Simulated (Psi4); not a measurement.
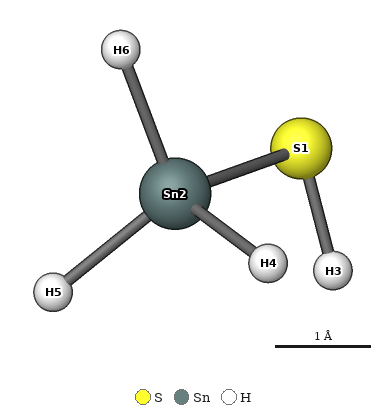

*The input geometry (ball-and-stick view, seen at an oblique angle; atoms are numbered from 1 in the order of the input). Sticks mark near contacts.*

Bond lengths as drawn: H–S 1.34 Å, H–Sn 1.70 to 1.71 Å and S–Sn 2.41 Å.

**Run report: SnH4S, polarizability calculation**

The run: polarizability calculation of SnH4S, SMILES [SH][SnH3]. Method and program: B3LYP/def2-TZVPD, RKS, core potentials def2 (Psi4 1.11).

The geometry comes from this level: PBE0-D4/def2-TZVP.

The input (run.py):
```python
import psi4

psi4.set_memory(1600000000)
psi4.set_num_threads(1)
psi4.set_output_file('psi4.out', False)

geom = psi4.geometry("""
0 1
S      1.034300    -0.905300     1.261700
Sn    -0.312000     0.456200    -0.194400
H      1.136600    -1.912100     0.378500
H     -1.750600    -0.375100    -0.579500
H      0.563300     0.806700    -1.615700
H     -0.629400     1.865600     0.703100
symmetry c1
""")

options = {'basis': 'def2-TZVPD', 'reference': 'rks', 'puream': True, 'scf_type': 'pk', 'dft_radial_points': 99, 'dft_spherical_points': 590}
psi4.set_options(options)

energy_value, wavefunction = psi4.properties('b3lyp', properties=['dipole_polarizabilities'], return_wfn=True)
print(f'b3lyp energy: {energy_value:.10f} Eh')
for k, v in sorted(psi4.core.scalar_variables().items()):
    print(f'{k:45s} {v:18.10f}')
```

Hardware: 1 thread of AMD EPYC (Zen 5), 16 GiB of memory available, shared host.

Launch command:
```bash
python run.py
```

What the program printed:
```
Psi4 1.11 release

   => Loading Basis Set <=

    Name: DEF2-TZVPD
    Role: ORBITAL
    Keyword: BASIS

    !!!  WARNING: ECP capability is in beta. Please check occupations closely.  !!!

         ---------------------------------------------------------
                                   SCF
                              RKS Reference
                        1 Threads,   1525 MiB Core
         ---------------------------------------------------------

  ==> Geometry <==

    Molecular point group: c1
    Full point group: C1

    Geometry (in Angstrom), charge = 0, multiplicity = 1:

       Center              X                  Y                   Z               Mass
    ------------   -----------------  -----------------  -----------------  -----------------
         S            1.066538716056    -1.072985999143     1.159664774776    31.972071174400
         SN          -0.279761283944     0.288514000857    -0.296435225224   119.902201630000
         H            1.168838716056    -2.079785999143     0.276464774776     1.007825032230
         H           -1.718361283944    -0.542785999143    -0.681535225224     1.007825032230
         H            0.595538716056     0.639014000857    -1.717735225224     1.007825032230
         H           -0.597161283944     1.697914000857     0.601064774776     1.007825032230

  Running in c1 symmetry.

  Rotational constants: A =      1.73878  B =      0.10720  C =      0.10598 [cm^-1]
  Rotational constants: A =  52127.34983  B =   3213.86869  C =   3177.30916 [MHz]
  Nuclear repulsion =  116.934173763172183

  Charge       = 0
  Multiplicity = 1
  Electrons    = 42
  Nalpha       = 21
  Nbeta        = 21

  ==> Algorithm <==

  SCF Algorithm Type is PK.
  DIIS enabled.
  MOM disabled.
  Fractional occupation disabled.
  Guess Type is SAD.
  Energy threshold   = 1.00e-06
  Density threshold  = 1.00e-06
  Integral threshold = 1.00e-12

  ==> Primary Basis <==

  Basis Set: DEF2-TZVPD
    Blend: DEF2-TZVPD
    Number of shells: 54
    Number of basis functions: 138
    Number of Cartesian functions: 154
    Spherical Harmonics?: true
    Max angular momentum: 3

  Core potential: DEF2-TZVPD
    Number of shells: 4
    Number of ECP primitives: 18
    Number of ECP core electrons: 28
    Max angular momentum: 3

  ==> DFT Potential <==

   => LibXC <=

    Version 7.1.2

   => Composite Functional: B3LYP <=

    B3LYP Hyb-GGA Exchange-Correlation Functional

    Deriv               =              1
    GGA                 =           TRUE
    Meta                =          FALSE

    Exchange Hybrid     =           TRUE
    MP2 Hybrid          =          FALSE

   => Exchange Functionals <=

    0.0800   Slater exchange
    0.7200         Becke 88

   => Exact (HF) Exchange <=

    0.2000               HF

   => Correlation Functionals <=

    0.1900   Vosko, Wilk & Nusair (VWN5_RPA)
    0.8100   Lee, Yang & Parr

   => LibXC Density Thresholds  <==

    XC_HYB_GGA_XC_B3LYP:  1.00E-15

   => Molecular Quadrature <=

    Radial Scheme          =       TREUTLER
    Pruning Scheme         =           NONE
    Nuclear Scheme         =       TREUTLER

    Blocking Scheme        =         OCTREE
    BS radius alpha        =              1
    Pruning alpha          =              1
    Radial Points          =             99
    Spherical Points       =            590
    Total Points           =         337172
    Total Blocks           =           2495
    Max Points             =            256
    Max Functions          =            137
    Weights Tolerance      =       1.00E-15

  ==> Integral Setup <==

  Using in-core PK algorithm.
   Calculation information:
      Number of atoms:                   6
      Number of AO shells:              54
      Number of primitives:             89
      Number of atomic orbitals:       154
      Number of basis functions:       138

      Integral cutoff                 1.00e-12
      Number of threads:                 1

  Performing in-core PK
  Using 91996872 doubles for integral storage.
  We computed 1026841 shell quartets total.
  Whereas there are 1103355 unique shell quartets.

  ==> DiskJK: Disk-Based J/K Matrices <==

    J tasked:                  Yes
    K tasked:                  Yes
    wK tasked:                  No
    Memory [MiB]:             1029
    Schwarz Cutoff:          1E-12

  Cached 10.0% of DFT collocation blocks in 0.111 [GiB].

  Minimum eigenvalue in the overlap matrix is 4.5306136488E-04.
  Reciprocal condition number of the overlap matrix is 6.3225575669E-05.
    Using symmetric orthogonalization.

  ==> Pre-Iterations <==

  SCF Guess: Superposition of Atomic Densities via on-the-fly atomic UHF (no occupation information).

   -------------------------
    Irrep   Nso     Nmo
   -------------------------
     A        138     138
   -------------------------
    Total     138     138
   -------------------------

  ==> Iterations <==

                        Total Energy        Delta E     RMS |[F,P]|

   @RKS iter SAD:  -613.74298721811340   -6.13743e+02   0.00000e+00
   @RKS iter   1:  -614.68093571239342   -9.37948e-01   5.97397e-03 DIIS/ADIIS
   @RKS iter   2:  -614.64262872951747    3.83070e-02   6.80506e-03 DIIS/ADIIS
   @RKS iter   3:  -615.00501305392424   -3.62384e-01   5.40734e-04 DIIS/ADIIS
   @RKS iter   4:  -615.00641015380381   -1.39710e-03   2.07567e-04 DIIS/ADIIS
   @RKS iter   5:  -615.00671150272069   -3.01349e-04   4.69576e-05 DIIS
   @RKS iter   6:  -615.00674002937569   -2.85267e-05   1.75402e-05 DIIS
   @RKS iter   7:  -615.00674307826102   -3.04889e-06   2.45062e-06 DIIS
   @RKS iter   8:  -615.00674312911462   -5.08536e-08   7.56411e-07 DIIS
  Energy and wave function converged.

  ==> Post-Iterations <==

   Electrons on quadrature grid:
      Ntotal   =   41.9999994096 ; deviation = -5.904e-07

    Orbital Energies [Eh]
    ---------------------

    Doubly Occupied:

       1A    -88.852461     2A     -7.930371     3A     -5.892627
       4A     -5.890330     5A     -5.885222     6A     -5.114485
       7A     -3.456578     8A     -3.453850     9A     -3.453485
      10A     -1.041152    11A     -1.039271    12A     -1.038764
      13A     -1.034604    14A     -1.034550    15A     -0.720679
      16A     -0.524556    17A     -0.407392    18A     -0.345511
      19A     -0.339840    20A     -0.315182    21A     -0.259398

    Virtual:

      22A     -0.037176    23A     -0.023504    24A      0.010579
      25A      0.013461    26A      0.014541    27A      0.028976
      28A      0.036826    29A      0.038781    30A      0.059057
      31A      0.062116    32A      0.064857    33A      0.087337
      34A      0.090471    35A      0.107379    36A      0.122927
      37A      0.126725    38A      0.146553    39A      0.155529
      40A      0.157127    41A      0.176867    42A      0.187863
      43A      0.196649    44A      0.215116    45A      0.218101
      46A      0.233880    47A      0.246803    48A      0.252581
      49A      0.265319    50A      0.269564    51A      0.274333
      52A      0.305853    53A      0.309064    54A      0.314443
      55A      0.316329    56A      0.334665    57A      0.370146
      58A      0.384896    59A      0.394839    60A      0.409128
      61A      0.416579    62A      0.432507    63A      0.469447
      64A      0.472440    65A      0.501170    66A      0.507278
      67A      0.513572    68A      0.517890    69A      0.526923
      70A      0.550616    71A      0.567734    72A      0.632794
      73A      0.675034    74A      0.706841    75A      0.752064
      76A      0.813532    77A      0.814991    78A      0.851828
      79A      0.924675    80A      0.928045    81A      0.974754
      82A      1.004319    83A      1.008661    84A      1.009858
      85A      1.115639    86A      1.204980    87A      1.207470
      88A      1.250152    89A      1.257406    90A      1.269283
      91A      1.443824    92A      1.488018    93A      1.572654
      94A      1.606404    95A      1.631867    96A      1.636534
      97A      1.657452    98A      1.662571    99A      1.679954
     100A      1.681056   101A      1.712969   102A      1.776958
     103A      1.778373   104A      1.801087   105A      1.802195
     106A      1.839325   107A      1.861260   108A      1.938643
     109A      1.960503   110A      2.041830   111A      2.095828
     112A      2.191824   113A      2.215049   114A      2.266989
     115A      2.270979   116A      2.301940   117A      2.403310
     118A      2.417794   119A      2.419540   120A      2.450052
     121A      2.490724   122A      2.501963   123A      2.553085
     124A      2.715302   125A      2.841259   126A      2.848914
     127A      2.867021   128A      2.992405   129A      3.652143
     130A      8.910347   131A      9.011878   132A      9.136498
     133A     19.212766   134A     36.432388   135A     36.985284
     136A     37.017638   137A     37.028734   138A    112.876898

    Final Occupation by Irrep:
              A
    DOCC [    21 ]
    NA   [    21 ]
    NB   [    21 ]

  @RKS Final Energy:  -615.00674312911462

   => Energetics <=

    Nuclear Repulsion Energy =            116.9341737631721827
    One-Electron Energy =               -1161.8858388736523466
    Two-Electron Energy =                 466.5549971369902664
    DFT Exchange-Correlation Energy =     -36.6100751556247275
    Empirical Dispersion Energy =           0.0000000000000000
    VV10 Nonlocal Energy =                  0.0000000000000000
    Total Energy =                       -615.0067431291146249

Computation Completed

Properties will be evaluated at   0.000000,   0.000000,   0.000000 [a0]

Properties computed using the B3LYP density matrix

 Multipole Moments:

 ------------------------------------------------------------------------------------
     Multipole            Electronic (a.u.)      Nuclear  (a.u.)        Total (a.u.)
 ------------------------------------------------------------------------------------

 L = 1.  Multiply by 2.5417464519 to convert [e a0] to [Debye]
 Dipole X            :        -19.8565370           19.5751553           -0.2813817
 Dipole Y            :         21.1041366          -20.9875099            0.1166267
 Dipole Z            :        -20.3521723           19.8635170           -0.4886552
 Magnitude           :                                                    0.5758137

 ------------------------------------------------------------------------------------

         ---------------------------------------------------------
                       CPSCF Linear Response Solver
         ---------------------------------------------------------

   ==> Requested Responses <==

    Dipole polarizabilities

   ==> Coupled-Perturbed RKS Solver <==

    Maxiter             =         100
    Convergence         =   1.000E-06
    Number of equations =           3
   -----------------------------------------------------
     Iter   Residual RMS      Max RMS  Remain  Time [s]
   -----------------------------------------------------
    Guess      2.892e+00    2.952e+00       3         3
        1      9.231e-01    9.771e-01       3         7
        2      2.945e-01    3.220e-01       3        10
        3      8.864e-02    9.559e-02       3        14
        4      2.146e-02    2.275e-02       3        18
        5      4.625e-03    4.904e-03       3        21
        6      1.189e-03    1.338e-03       3        25
        7      2.646e-04    3.204e-04       3        28
        8      6.018e-05    6.356e-05       3        32
        9      1.559e-05    1.858e-05       3        35
       10      4.188e-06    4.781e-06       3        39
       11      9.060e-07    9.726e-07       0        42
   -----------------------------------------------------

    Solver has converged.

   ==> Response Properties <==

    => Dipole polarizabilities <=

              X          Y          Z
    ----- ---------- ---------- ----------
      X     66.05004   -6.44376    6.37403
      Y     -6.44376   66.51891   -6.90143
      Z      6.37403   -6.90144   66.33003

	total time  =         53 seconds =       0.88 minutes
```

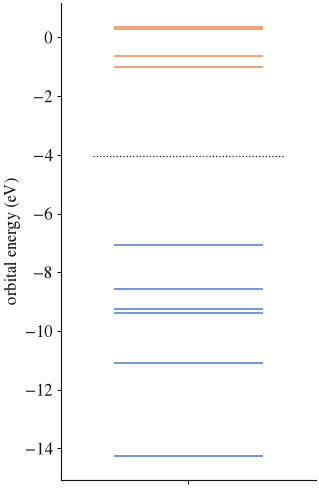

*Orbital energies near the frontier; the dotted line parts filled from empty levels, and levels within 0.02 eV of each other stand side by side.*

Highest filled −7.06 eV, lowest empty −1.01 eV, 6.05 eV apart.

Summary:

- outcome: converged
- total energy: −615.006743 hartree
- basis functions: 138
- HOMO: −7.06 eV
- LUMO: −1.01 eV
- dipole moment: 1.46 D
- wall time: 54 s
- peak memory: 1 GiB
